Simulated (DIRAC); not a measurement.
# HCl at BPW91/dyall-v2z (ZORA4-SO, uncontracted yes)

Wanted: a point of an energy scan of HCl. 

The calculation is run with DIRAC 26.1 (patched).

18 further runs of the same task are left out: 1 that didn't finish, 17 set aside as unsound or not needed.

### 1 Starting point

HCl has 2 atoms, charge 0, and is taken as a singlet.

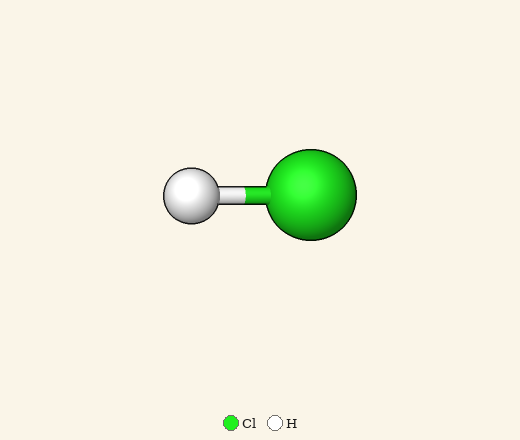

The structure, seen from a chosen angle (chlorine green, hydrogen white).

### 2 A point of an energy scan at BPW91/dyall-v2z (ZORA4-SO, uncontracted yes)

Input file ClH.xyz:

```xyz
2

Cl      0.00000000      0.00000000      0.00000000
H       0.00000000      0.00000000      1.31997232
```

Input file scf.inp:

```
! ClH
**DIRAC
.TITLE
 ClH BPW91
.WAVE FUNCTION
**HAMILTONIAN
.ZORA
 1 1
.DFT
BPW91
**INTEGRALS
.NUCMOD
 1
*READIN
.UNCONTRACT
**WAVE FUNCTION
.SCF
**MOLECULE
*BASIS
.DEFAULT
dyall.v2z
**END OF INPUT
```

Started as:

```
$ pam --inp=scf.inp --mol=ClH.xyz --noarch --mw=122 --aw=276
```

The program printed:

```text
SCF - CYCLE
                                   -----------

* Convergence on norm of error vector (gradient).
  Desired convergence:1.000D-07
  Allowed convergence:1.000D-06

* ERGVAL - convergence in total energy
* FCKVAL - convergence in maximum change in total Fock matrix
* EVCVAL - convergence in error vector (gradient)
--------------------------------------------------------------------------------------------------------------------------------
           Energy               ERGVAL    FCKVAL    EVCVAL      Conv.acc    CPU          Integrals
--------------------------------------------------------------------------------------------------------------------------------
It.    1    -263.8540210972      0.00D+00  0.00D+00  0.00D+00               0.01859099s   Atom. scrpot
It.    2    -462.2271257889      1.98D+02 -1.48D+01  3.23D+00               0.52100000s   LL SL SS
It.    3    -462.2680464859      4.09D-02 -3.27D-01  3.43D-01   DIIS   2    0.40800000s   LL SL SS
It.    4    -462.2692663780      1.22D-03  2.35D-01  3.17D-01   DIIS   3    0.40700000s   LL SL SS
It.    5    -462.2983634440      2.91D-02 -1.30D-01  4.14D-02   DIIS   4    0.40500000s   LL SL SS
It.    6    -462.2987846810      4.21D-04 -3.51D-02  1.17D-02   DIIS   5    0.40500000s   LL SL SS
It.    7    -462.2987871588      2.48D-06  6.95D-03  8.98D-04   DIIS   6    0.40200000s   LL SL SS
It.    8    -462.2987882515      1.09D-06  5.06D-04  4.38D-05   DIIS   7    0.39400000s   LL SL SS
It.    9    -462.2987882473     -4.18D-09  2.29D-05  4.36D-06   DIIS   8    0.38500000s   LL SL SS
It.   10    -462.2987882488      1.50D-09 -2.43D-06  1.50D-07   DIIS   9    0.36000000s   LL SL SS
It.   11    -462.2987882488      1.09D-11  5.48D-08  9.31D-09   DIIS   9    0.30400000s   LL SL SS
--------------------------------------------------------------------------------------------------------------------------------
* Convergence after   11 iterations.
      No 2-ints    :    0.01900000s
      LL SL SS     :    0.39910000s

                                   TOTAL ENERGY
                                   ------------

   Charge of molecule : 0

   Electronic energy                        :    -469.11409220857513

   Other contributions to the total energy
   Nuclear repulsion energy                 :       6.81530395974364

   Sum of all contributions to the energy
   Total energy                             :    -462.29878824883150

                                   Eigenvalues
                                   -----------

* Fermion symmetry E1
  * Closed shell, f = 1.0000
  -101.06082727587  ( 2)       -9.23964982179  ( 2)       -7.04010622108  ( 2)       -6.98107275554  ( 2)       -6.97354225819  ( 2)
    -0.76812230708  ( 2)       -0.42168753667  ( 2)       -0.28565856439  ( 2)       -0.28274937955  ( 2)
  * Virtual eigenvalues, f = 0.0000
    -0.02717715470  ( 2)        0.13729019956  ( 2)        0.47736764253  ( 2)        0.49741497579  ( 2)        0.49987140416  ( 2)
     0.51726011193  ( 2)        0.51746414030  ( 2)        0.65656843213  ( 2)        0.68070647584  ( 2)        0.68083468187  ( 2)
     0.84165786367  ( 2)        1.05075963147  ( 2)        1.05080454771  ( 2)        1.22047083108  ( 2)        1.66299073977  ( 2)
     3.77104093049  ( 2)        3.78551401452  ( 2)        4.01580374641  ( 2)        5.45041919938  ( 2)        9.03467625556  ( 2)
    17.14770050428  ( 2)       17.20709582128  ( 2)       17.35536483410  ( 2)       25.11975947481  ( 2)       62.70520329413  ( 2)
    64.83668545078  ( 2)       65.10758442245  ( 2)       65.20992467075  ( 2)      155.65253982928  ( 2)      242.78575937914  ( 2)
   244.19742878925  ( 2)      244.26554907205  ( 2)      269.33230038918  ( 2)      925.22632301454  ( 2)     1071.35032954943  ( 2)
  1084.82493137929  ( 2)     1084.86830076024  ( 2)     2958.62832419284  ( 2)     8843.32800722370  ( 2)    21535.19748990309  ( 2)
 37950.49340370635  ( 2)
* HOMO - LUMO gap:

    E(LUMO) :    -0.02717715 au (symmetry E1 )
  - E(HOMO) :    -0.28274938 au (symmetry E1 )
  ------------------------------------------
    gap     :     0.25557222 au

 * Closing HDF5 checkpoint file
    - Checkpoint file contains all required data, can be used for restarts
    - Checkpoint file closed

*****************************************************
********** E N D   of   D I R A C  output  **********
*****************************************************

>>>> Total WALL time used in DIRAC: 4s
```

It took 4.2 s on 1 thread of Arm Neoverse V1, shared host.

### 3 What came out

Level: BPW91/dyall-v2z (ZORA4-SO, uncontracted yes).

| quantity | value |
| --- | --- |
| total energy | -462.29879 Eh |
| HOMO energy | -7.69 eV |
| LUMO energy | -0.74 eV |
| HOMO–LUMO gap | 6.95 eV |
